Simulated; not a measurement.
# Simulated STM of 1T-SnSTe, 2 layers, AA

Wanted: filled- and empty-state images of 1T-SnSTe, 2 layers, AA.

Calculated with an electronic-structure code; plane-wave DFT, PBE-D3(BJ), built-in PAW, in the first sound run; inputs show where later runs differ.

### Step 1. The structure

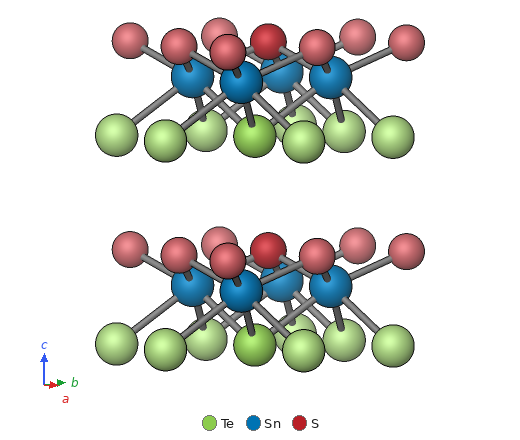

The cell as given, from the side, with the c axis up (tellurium green, tin blue, sulfur red). Some periodic images of atoms are drawn too.

The cell holds 6 atoms: 2 Te, 2 Sn and 2 S. Its edges and angles: a = 3.742 Å, b = 3.742 Å, c = 47.011 Å, α = 90.0°, β = 90.0°, γ = 120.0°. Vacuum lies along c.

Structure file:

```cif
data_structure
_symmetry_space_group_name_H-M 'P 1'
_symmetry_Int_Tables_number 1
_cell_length_a 3.7423
_cell_length_b 3.7423
_cell_length_c 47.0110
_cell_angle_alpha 90.000
_cell_angle_beta 90.000
_cell_angle_gamma 120.000
_cell_volume 570.17
loop_
_atom_site_label
_atom_site_type_symbol
_atom_site_fract_x
_atom_site_fract_y
_atom_site_fract_z
_atom_site_occupancy
Te1 Te 0.66667 0.33333 0.41480 1
Sn2 Sn 0.00000 0.00000 0.44747 1
S3 S 0.33333 0.66667 0.46650 1
Te4 Te 0.66667 0.33333 0.53350 1
Sn5 Sn 0.00000 0.00000 0.56618 1
S6 S 0.33333 0.66667 0.58520 1
```

### Step 2. Relaxing the slab

The starting cell is a guess, so the in-plane lattice and the atoms are relaxed first, with the slab cut off from its images along the normal.

File input.yaml:

```yaml
crystal:
  lattice:
    - [3.7422765, 0.0, 0.0]
    - [-1.87113825, 3.240906517, 0.0]
    - [0.0, 0.0, 47.0110456967]
  atoms:
    - { symbol: Te, position: [0.6666666667, 0.3333333333, 0.4147961338] }
    - { symbol: Sn, position: [0.0, 0.0, 0.447471341] }
    - { symbol: S, position: [0.3333333333, 0.6666666667, 0.4664972354] }
    - { symbol: Te, position: [0.6666666667, 0.3333333333, 0.5335027646] }
    - { symbol: Sn, position: [0.0, 0.0, 0.5661779718] }
    - { symbol: S, position: [0.3333333333, 0.6666666667, 0.5852038662] }
  periodic: [true, true, false]
kpoints:
  mp_grid: { grid: [9, 9, 1] }
hamiltonian:
  xc: pbe
  dispersion: d3bj
scf:
  occupations: { method: fermi_dirac, width: 0.05 }
  convergence: { dr2_threshold: 1.0e-09 }
relax:
  f_tol: 0.015
  max_steps: 90
  cell: {}
output:
  write_potential: true
  write_density: true
  volumetric_format: npy
```

Started as:

```sh
dft run input.yaml --threads 2 --pin off --max-ram 3072MiB --backend cpu --events-out ev --progress --plain --runs-dir out
```

Numbers of over 12 decimals in the logs are rounded to 6 here.

The log of the run:

```text
Warning: relax.cell: scf.convergence.dr2_threshold = 1e-9 eV is looser than the 1.84958116545e-10 eV advised for a relaxation that steers and ends on the stress (1e-10 eV for each atom of the cell: 6, times the square of relax.cell.stress_2d_tol = 0.05 N/m over 18.0 Å (the atoms' height at the walk's start and 5 Å past either face), 2.776e-2 GPa, over a crystal's default 0.05). What an SCF threshold leaves in a stress goes as its square root, and in the free energy as the threshold itself, and one threshold admits the most on a small cell: [figures from the program's tests cut] Set scf.convergence.dr2_threshold to 1.84958116545e-10 eV or tighter. [rest of the remark cut]
Engine: dft, x86_64-unknown-linux-gnu
Pseudopotentials: kind: paw
Pseudopotential: Te, paw, valence charge 16, recommended cutoff 420 eV (normal), Te.paw
Pseudopotential: Sn, paw, valence charge 14, recommended cutoff 420 eV (normal), Sn.paw
Pseudopotential: S, paw, valence charge 6, recommended cutoff 420 eV (normal), S.paw
Functional definition: PBE
  parameter kappa = 0.804
  parameter beta = 0.066725
  exchange = pbe_x(kappa = kappa, mu = beta*pi^2/3)
  correlation = pbe_c(beta = beta)
Crystal: 6 atoms, lattice volume = 570.167 Å³
Basis set: ecut = 420 eV, 11197 PW (Γ), exchange–correlation on 54×54×640 points (8 copies of the dense FFT grid, shifted against one another)
Bands: 44, of which v1, the nominal top of the filled ones, is band 36 counted from 1 (35 counted from 0)
Symmetry: 6 space group operations
Space group: P3m1 (ITA 156), of the structure as read, at distance tolerance 8.3e-5 Å
k-points: 12 of 81 (time reversal used)
Non-local potential: Te, projectors of the file, l = 0: 2, l = 1: 2, l = 2: 2, l = 3: 2
Non-local potential: Sn, projectors of the file, l = 0: 2, l = 1: 2, l = 2: 2, l = 3: 2
Non-local potential: S, projectors of the file, l = 0: 2, l = 1: 2, l = 2: 2
PAW form: soft (Blöchl's): semilocal exchange-correlation on the pseudo side does not see the compensation charge
PAW one-centre angular grid: Te, 590 points (default); XC on 64 Gauss nodes
PAW one-centre angular grid: Sn, 590 points (default); XC on 64 Gauss nodes
PAW one-centre angular grid: S, 110 points (default); XC on 64 Gauss nodes
Initial density: superposition of atomic densities (neutral atoms: chi_scale 0, normalization atom), corrected by the library's trained network
Initial wavefunctions: pseudopotential atomic-orbital guess
Functional: x = pbe(κ = 0.804, μ = 0.219515), c = pbe(β = 0.066725)
SCF iter   1: F=—  HF=-27810.038877 eV  |F-HF|=—  |Δ(HF+E_count)|=         —  Δρ=2.44e-3  dr2=9.89e-2  ethr=1.77e-3  ⟨swp⟩=18.8  Hψ=4179  notcnv=0  defer=7
preconditioner: auto → LDOS  [insulator: Δε(μ)=0.411 eV  Ē_g=16.270 eV  σ=0.050 eV  W_gap=0.97  n_scr=28 (ndim 8)  ℏωp=11.2 eV  f_vac=0.746  D(μ)=0.13/eV (n_scr^D=2)  ε∞_Penn≈1.5  β→1.0]
SCF iter   2: F=—  HF=-27810.042261 eV  |F-HF|=—  |Δ(HF+E_count)|=   3.38e-3  Δρ=2.00e-3  dr2=9.13e-2  ethr=1.37e-4  ⟨swp⟩=4.6  Hψ=1433  notcnv=0  defer=28
SCF iter   3: F=—  HF=-27810.023305 eV  |F-HF|=—  |Δ(HF+E_count)|=   1.90e-2  Δρ=5.15e-4  dr2=1.39e-2  ethr=1.27e-4  ⟨swp⟩=4.0  Hψ=1128  notcnv=0  defer=28
SCF iter   4: F=—  HF=-27810.021737 eV  |F-HF|=—  |Δ(HF+E_count)|=   1.57e-3  Δρ=1.88e-4  dr2=3.48e-3  ethr=1.93e-5  ⟨swp⟩=3.2  Hψ=1091  notcnv=0  defer=28
SCF iter   5: F=—  HF=-27810.021355 eV  |F-HF|=—  |Δ(HF+E_count)|=   3.82e-4  Δρ=9.07e-5  dr2=7.72e-4  ethr=4.83e-6  ⟨swp⟩=2.7  Hψ=709  notcnv=0  defer=28
SCF iter   6: F=—  HF=-27810.021271 eV  |F-HF|=—  |Δ(HF+E_count)|=   8.37e-5  Δρ=6.40e-5  dr2=8.29e-5  ethr=1.07e-6  ⟨swp⟩=3.3  Hψ=861  notcnv=0  defer=28
SCF iter   7: F=—  HF=-27810.021208 eV  |F-HF|=—  |Δ(HF+E_count)|=   6.29e-5  Δρ=2.29e-5  dr2=8.91e-6  ethr=1.15e-7  ⟨swp⟩=3.0  Hψ=902  notcnv=0  defer=28
SCF iter   8: F=—  HF=-27810.021209 eV  |F-HF|=—  |Δ(HF+E_count)|=   1.20e-6  Δρ=8.15e-6  dr2=7.27e-7  ethr=1.24e-8  ⟨swp⟩=3.0  Hψ=1023  notcnv=0  defer=28
SCF iter   9: F=—  HF=-27810.021260 eV  |F-HF|=—  |Δ(HF+E_count)|=   5.05e-5  Δρ=2.64e-6  dr2=5.39e-8  ethr=1.01e-9  ⟨swp⟩=3.2  Hψ=1182  notcnv=0  defer=28
SCF iter  10: F=—  HF=-27810.021260 eV  |F-HF|=—  |Δ(HF+E_count)|=   5.56e-8  Δρ=8.14e-7  dr2=6.11e-9  ethr=7.48e-11  ⟨swp⟩=3.2  Hψ=1124  notcnv=0  defer=28
SCF iter  11: F=-27810.021260 eV  HF=-27810.021260 eV  |F-HF|=2.44e-9  |Δ(HF+E_count)|=   8.94e-9  Δρ=2.59e-7  dr2=9.09e-10  ethr=1.39e-12  ⟨swp⟩=13.7  Hψ=4429  notcnv=0
SCF 1 converged in 11 iterations: F = -27810.021260 eV  dr2 = 9.09e-10
  greatest PAW one-centre occupation: 0.998 electrons in one spin orbital (limit 2), on the Te atom at site 3 (counted from 0), in its partial waves of l = 2
relax step   1: F+E_penalty+E_count = -27810.02125982 eV  Δ(F+E_penalty+E_count) = +0.000e0 eV  max|allowed force component| = 5.600e0 eV/Å  Δτ_max = 0.0000 Å  P = +40.783 N/m  Ω = 570.167 Å³  fix = [c, alpha, beta]  reactions: c +0.000 N/m  (11 SCF iters, accepted)
Crystal: 6 atoms, lattice volume = 588.138 Å³
Basis set: ecut = 420 eV, 11497 PW (Γ), exchange–correlation on 54×54×640 points (8 copies of the dense FFT grid, shifted against one another)
Initial density: handed on by an earlier stage of this run
Initial wavefunctions: those handed on with the density
iter 1 solved again at ethr=4.42e-4 eV; its pass at ethr=3.10e-3 eV (dr2=3.18e-1 eV) is discarded
SCF iter   1: F=—  HF=-27813.633070 eV  |F-HF|=—  |Δ(HF+E_count)|=         —  Δρ=5.35e-3  dr2=3.17e-1  ethr=4.42e-4  ⟨swp⟩=4.0  Hψ=3728  notcnv=0
preconditioner: auto → LDOS  [metal: Δε(μ)=0.024 eV  Ē_g=9.501 eV  σ=0.050 eV  W_gap=0.12  n_scr=46 (ndim 8)  ℏωp=8.7 eV  f_vac=0.739  D(μ)=1.96/eV (n_scr^D=10)  β→1.0]
SCF iter   2: F=—  HF=-27813.635711 eV  |F-HF|=—  |Δ(HF+E_count)|=   2.64e-3  Δρ=3.51e-3  dr2=1.93e-1  ethr=4.41e-4  ⟨swp⟩=5.8  Hψ=1275  notcnv=0  defer=4
SCF iter   3: F=—  HF=-27813.581461 eV  |F-HF|=—  |Δ(HF+E_count)|=   5.42e-2  Δρ=7.94e-4  dr2=8.91e-3  ethr=2.68e-4  ⟨swp⟩=4.1  Hψ=1151  notcnv=0  defer=13
SCF iter   4: F=—  HF=-27813.580665 eV  |F-HF|=—  |Δ(HF+E_count)|=   7.96e-4  Δρ=2.04e-4  dr2=4.16e-4  ethr=1.24e-5  ⟨swp⟩=3.2  Hψ=1054  notcnv=0  defer=13
SCF iter   5: F=—  HF=-27813.580709 eV  |F-HF|=—  |Δ(HF+E_count)|=   4.39e-5  Δρ=9.12e-5  dr2=6.14e-5  ethr=5.77e-7  ⟨swp⟩=3.2  Hψ=1131  notcnv=0  defer=13
SCF iter   6: F=—  HF=-27813.580594 eV  |F-HF|=—  |Δ(HF+E_count)|=   1.15e-4  Δρ=2.18e-5  dr2=3.01e-6  ethr=8.52e-8  ⟨swp⟩=2.9  Hψ=1092  notcnv=0  defer=13
SCF iter   7: F=—  HF=-27813.580649 eV  |F-HF|=—  |Δ(HF+E_count)|=   5.45e-5  Δρ=7.58e-6  dr2=8.56e-7  ethr=4.17e-9  ⟨swp⟩=3.2  Hψ=1143  notcnv=0  defer=13
[...]
SCF 3 converged in 9 iterations: F = -27814.869561 eV  dr2 = 6.74e-10
relax step   3: F+E_penalty+E_count = -27814.86956073 eV  Δ(F+E_penalty+E_count) = -1.289e0 eV  max|allowed force component| = 1.287e0 eV/Å  Δτ_max = 0.1945 Å  P = +7.104 N/m  Ω = 591.906 Å³  energy of the carried Pulay correction = -2.521e-3 eV  fix = [c, alpha, beta]  reactions: c +0.000 N/m  (9 SCF iters, accepted)
[...]
relax step   4: F+E_penalty+E_count = -27815.16178992 eV  Δ(F+E_penalty+E_count) = -2.922e-1 eV  max|allowed force component| = 3.019e-1 eV/Å  Δτ_max = 0.1945 Å  P = +2.513 N/m  Ω = 600.102 Å³  energy of the carried Pulay correction = -3.448e-3 eV  fix = [c, alpha, beta]  reactions: c +0.000 N/m  (9 SCF iters, accepted)
[...]
relax step   5: F+E_penalty+E_count = -27815.20948692 eV  Δ(F+E_penalty+E_count) = -4.770e-2 eV  max|allowed force component| = 1.761e-1 eV/Å  Δτ_max = 0.1147 Å  P = +0.474 N/m  Ω = 607.513 Å³  energy of the carried Pulay correction = -4.274e-3 eV  fix = [c, alpha, beta]  reactions: c +0.000 N/m  (10 SCF iters, accepted)
[...]
relax step   6: F+E_penalty+E_count = -27815.21625869 eV  Δ(F+E_penalty+E_count) = -6.772e-3 eV  max|allowed force component| = 8.980e-2 eV/Å  Δτ_max = 0.0563 Å  P = -0.016 N/m  Ω = 607.598 Å³  energy of the carried Pulay correction = -4.283e-3 eV  fix = [c, alpha, beta]  reactions: c -0.000 N/m  (9 SCF iters, accepted)
[...]
relax step   7: F+E_penalty+E_count = -27815.21793999 eV  Δ(F+E_penalty+E_count) = -1.681e-3 eV  max|allowed force component| = 1.334e-2 eV/Å  Δτ_max = 0.0346 Å  P = -0.173 N/m  Ω = 607.114 Å³  energy of the carried Pulay correction = -4.230e-3 eV  fix = [c, alpha, beta]  reactions: c -0.000 N/m  (9 SCF iters, accepted)
[...]
relax step   8: F+E_penalty+E_count = -27815.21865364 eV  Δ(F+E_penalty+E_count) = -7.137e-4 eV  max|allowed force component| = 6.097e-3 eV/Å  Δτ_max = 0.0220 Å  P = -0.076 N/m  Ω = 604.944 Å³  energy of the carried Pulay correction = -3.989e-3 eV  fix = [c, alpha, beta]  reactions: c -0.000 N/m  (8 SCF iters, accepted)
[...]
relax step   9: F+E_penalty+E_count = -27815.21878646 eV  Δ(F+E_penalty+E_count) = -1.328e-4 eV  max|allowed force component| = 8.982e-4 eV/Å  Δτ_max = 0.0065 Å  P = -0.005 N/m  Ω = 604.134 Å³  energy of the carried Pulay correction = -3.898e-3 eV  fix = [c, alpha, beta]  reactions: c -0.000 N/m  (7 SCF iters, accepted)
Initial wavefunctions: pseudopotential atomic-orbital guess (no wavefunctions were taken with the density)
iter 1 solved again at ethr=8.65e-7 eV; its pass at ethr=3.10e-3 eV (dr2=6.23e-4 eV) is discarded
SCF iter   1: F=—  HF=-27815.217421 eV  |F-HF|=—  |Δ(HF+E_count)|=         —  Δρ=1.15e-4  dr2=2.54e-6  ethr=8.65e-7  ⟨swp⟩=4.8  Hψ=5494  notcnv=0
preconditioner: auto → LDOS  [metal: Δε(μ)=0.055 eV  Ē_g=8.727 eV  σ=0.050 eV  W_gap=0.27  n_scr=58 (ndim 8)  ℏωp=8.5 eV  f_vac=0.717  D(μ)=3.04/eV (n_scr^D=14)  β→1.0]
SCF iter   2: F=—  HF=-27815.220993 eV  |F-HF|=—  |Δ(HF+E_count)|=   3.57e-3  Δρ=1.04e-5  dr2=5.82e-7  ethr=3.53e-9  ⟨swp⟩=4.0  Hψ=1397  notcnv=0
SCF iter   3: F=—  HF=-27815.220982 eV  |F-HF|=—  |Δ(HF+E_count)|=   1.06e-5  Δρ=3.82e-6  dr2=5.62e-8  ethr=8.08e-10  ⟨swp⟩=2.8  Hψ=1091  notcnv=0
SCF iter   4: F=—  HF=-27815.220992 eV  |F-HF|=—  |Δ(HF+E_count)|=   9.43e-6  Δρ=5.80e-7  dr2=4.38e-9  ethr=7.80e-11  ⟨swp⟩=3.9  Hψ=1389  notcnv=0
SCF iter   5: F=-27815.220993 eV  HF=-27815.220993 eV  |F-HF|=4.27e-8  |Δ(HF+E_count)|=   8.17e-7  Δρ=2.77e-7  dr2=6.61e-10  ethr=1.39e-12  ⟨swp⟩=16.7  Hψ=4506  notcnv=0
SCF 10 converged in 5 iterations: F = -27815.220993 eV  dr2 = 6.61e-10
relax step  10: F+E_penalty+E_count = -27815.22099258 eV  Δ(F+E_penalty+E_count) = -2.206e-3 eV  max|allowed force component| = 1.283e-3 eV/Å  Δτ_max = 0.0000 Å  P = -0.044 N/m  Ω = 604.134 Å³  fix = [c, alpha, beta]  reactions: c -0.000 N/m  stress off target by 4.36e-2 N/m on what of the cell is left free  SCF on the basis re-selected at this cell (its energy is not comparable with the rows above)  (5 SCF iters)
basis re-selected at this cell: Δ(F+E_penalty+E_count) = -2.206e-3 eV, ΔP = -0.039 N/m vs the last step (what re-selecting the basis moved, of the pressure what is left beyond the Pulay correction that the steps carried, after the strain that the cell walked since its last selection, with what the two solves' SCF thresholds leave and, on support functions, any second-order correction that the steps lacked; it is no m [...]
WARN: The input density's exchange-correlation potential varies sharply where the density is thin. Do not read a vacuum level from v_tot or v_xc, or from such a field of the output density. On a cell that repeats whose density bears no net charge and no dipole along the vacuum's axis use v_es (v_loc + v_h of the components); under efield.dipole_correction with no amplitude use v_es + v_field, which holds any external [...]
SCF converged after 5 iterations
Free energy (F): -27815.220993 eV
Harris-Foulkes:  -27815.220993 eV  (|F-HF|=4.27e-8)
Internal energy: -27815.197432 eV  (E = F + TS)
E sigma→0 (E₀):  -27815.209212 eV
Entropy (-TS):   -0.023561 eV (-3.927 meV/atom)
Fermi energy:    -5.065310 eV
--- Per-component energies (eV) ---
  E_band       = -1711.822261
  E_kinetic    = 946.865730
  E_local      = -291320.789561  (includes V_loc(G=0)·N_el)
  E_nonlocal   = -625.358627
  E_hartree    = 145675.438262
  E_xc         = -1204.557384
  E_vxc        = -571.406730  (∫ρ·V_xc dr)
  E_paw        = -18805.424739  (= ΣΔE_a)
  E_vpaw       = -1492.009756  (= ΣTr[D̂ρ^β])
  E_aug_tail   = -0.000371  (compensation charges beyond the density's cutoff)
  E_ewald      = 137520.544148
  E_disp       = -1.914890  (pairwise vdW)
  E_smearing   = -0.023561  (= −TS)
  E_closure    = -0.000000  (closes the sum)
  Σ components = -27815.220993   (vs F -27815.220993, Δ=0.00e0)
--- Forces (eV/Å), atoms counted from 1 ---
  atom   1  Te    -0.00000000    -0.00000000     0.00045035
  atom   2  Sn     0.00000000     0.00000000     0.00092503
  atom   3  S     -0.00000000     0.00000000    -0.00124966
  atom   4  Te    -0.00000000     0.00000000     0.00128235
  atom   5  Sn    -0.00000000    -0.00000000    -0.00065085
  atom   6  S      0.00000000     0.00000000    -0.00076233
  max |Σ_I F_I| component: 5.12e-6 eV/Å
--- 2D stress c σ (N/m, compression-positive) ---
       -0.043568       0.000000       0.000000
        0.000000      -0.043568       0.000000
        0.000000       0.000000      -0.000000
  P = ½ c Tr σ = -0.0436 N/m
--- Band table (eV; the first three rows and the last of 12) ---
  k-point 0: bands = [... 32 lower, -4.9225, -4.9225, -4.8485, -4.8485, -4.8463, -4.0753, -2.2060, -1.8930, ... 4 higher]
  k-point 1: bands = [... 32 lower, -5.9159, -5.7367, -5.0906, -4.9923, -4.2068, -3.8680, -2.0216, -1.8877, ... 4 higher]
  k-point 2: bands = [... 32 lower, -7.1371, -6.2364, -5.4580, -5.2863, -4.3656, -3.9352, -2.2032, -1.6937, ... 4 higher]
  k-point 11: bands = [... 32 lower, -7.4575, -6.9715, -6.6876, -6.2334, -4.9247, -4.2479, -1.7620, -1.1742, ... 4 higher]
  the weakly bound empty levels are not read free of the cell's end (no_gap_told)
--- Relaxed structure (9 steps of the walk, 9 accepted, 1 SCFs on fresh bases) ---
  F+E_penalty+E_count = -27815.22099258 eV   max|allowed force component| = 1.283e-3 eV/Å   (the final SCF, on the basis selected at the relaxed cell)
  cell:  # Å, volume = 604.1341 Å³
    - [3.852134, 0, 0]
    - [-1.926067, 3.336046, 0]
    - [0, 0, 47.0110456967]
  atoms:
    - { symbol: Te, position: [0.666667, 0.333333, 0.399034] }
    - { symbol: Sn, position: [-7.703083799785944e-18, 0, 0.439187] }
    - { symbol: S, position: [0.333333, 0.666667, 0.469870] }
    - { symbol: Te, position: [0.666667, 0.333333, 0.531382] }
    - { symbol: Sn, position: [5.2957623625510335e-18, 0, 0.571874] }
    - { symbol: S, position: [0.333333, 0.666667, 0.602303] }
```

The job ended after 51 s (2 threads of AMD EPYC 9R45, shared host; peak memory 0.95 GiB).

Relaxation path:

| step | energy less that of the first step (eV) | largest force component (eV/Å) | volume (Å³) |
| --- | --- | --- | --- |
| 1 | 0.0000 | 5.6002 | 570.17 |
| 2 | -3.5594 | 3.3867 | 588.14 |
| 3 | -4.8483 | 1.2872 | 591.91 |
| 4 | -5.1405 | 0.3019 | 600.10 |
| 5 | -5.1882 | 0.1761 | 607.51 |
| 6 | -5.1950 | 0.0898 | 607.60 |
| 7 | -5.1967 | 0.0133 | 607.11 |
| 8 | -5.1974 | 0.0061 | 604.94 |
| 9 | -5.1975 | 0.0009 | 604.13 |
| 10* | -5.1997 | 0.0013 | 604.13 |

Relaxation steps marked * repeat the geometry before them on a plane-wave basis chosen anew for their cell, so energy and pressure can jump there.

The run keeps the 6 symmetry operations that it works with, so distortions that break them were not tested.

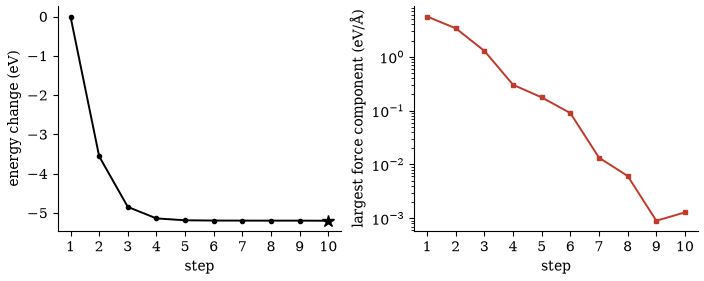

Energy and largest force along the relaxation. Stars mark steps on a basis chosen anew.

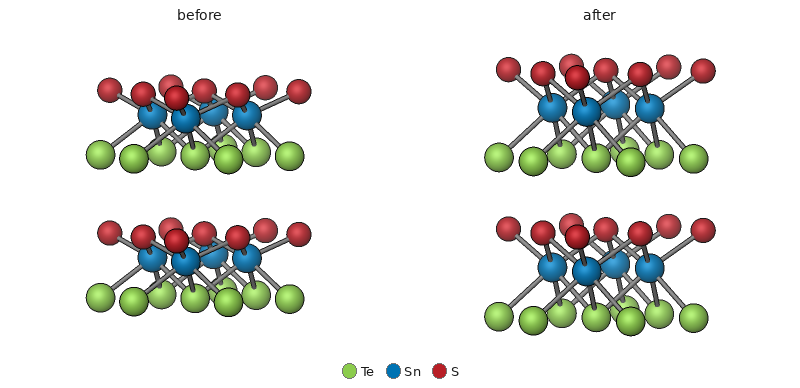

Before and after, at one scale.

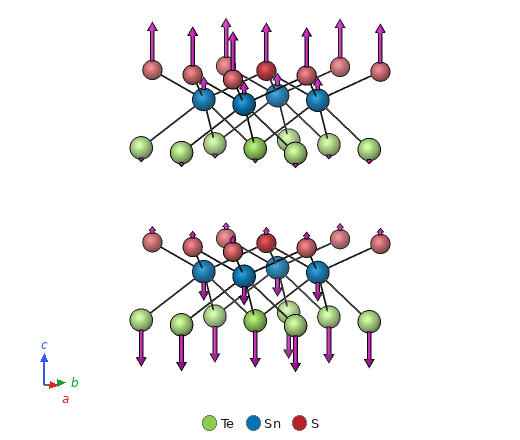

Displacements in the relaxation, exaggerated, measured against the changing cell; the longest in the cell stands for 0.80 Å. Some periodic images of atoms are drawn too.

| cell as run | before | after | change |
| --- | --- | --- | --- |
| a (Å) | 3.742 | 3.852 | +2.9 % |
| b (Å) | 3.742 | 3.852 | +2.9 % |

The atoms that moved most (Å, along periodic axes as changes of fractional coordinates times the final cell, across vacuum about the mean position):

| atom | dx | dy | dz | length |
| --- | --- | --- | --- | --- |
| S6 | 0.000 | 0.000 | 0.804 | 0.804 |
| Te1 | 0.000 | 0.000 | -0.741 | 0.741 |
| Sn2 | 0.000 | 0.000 | -0.389 | 0.389 |
| Sn5 | 0.000 | 0.000 | 0.268 | 0.268 |
| S3 | 0.000 | 0.000 | 0.159 | 0.159 |
| Te4 | 0.000 | 0.000 | -0.100 | 0.100 |

Final coordinates:

```xyz
6
Lattice="3.8521 0.0000 0.0000 -1.9261 3.3360 0.0000 0.0000 0.0000 47.0110" Properties=species:S:1:pos:R:3
Te    1.9261    1.1120   18.7590
Sn    0.0000    0.0000   20.6466
S     0.0000    2.2240   22.0891
Te    1.9261    1.1120   24.9808
Sn    0.0000    0.0000   26.8844
S     0.0000    2.2240   28.3149
```

Numbers from this step:

```yaml
energy_at_zero_smearing: -27815.2092 eV
```

The lattice constant a goes from 3.742 to 3.852 Å.

[end of part 1 of 3]

[Logs are printed without paths, hosts, clocks, repeated set-up lines and the standing remarks that a program may print on its own settings, such as how far it seeks lower states.]

[Hosts, paths, dates, database ids (printed as entryN), source tags and the programs' standing remarks are cut or masked in the printed files.]
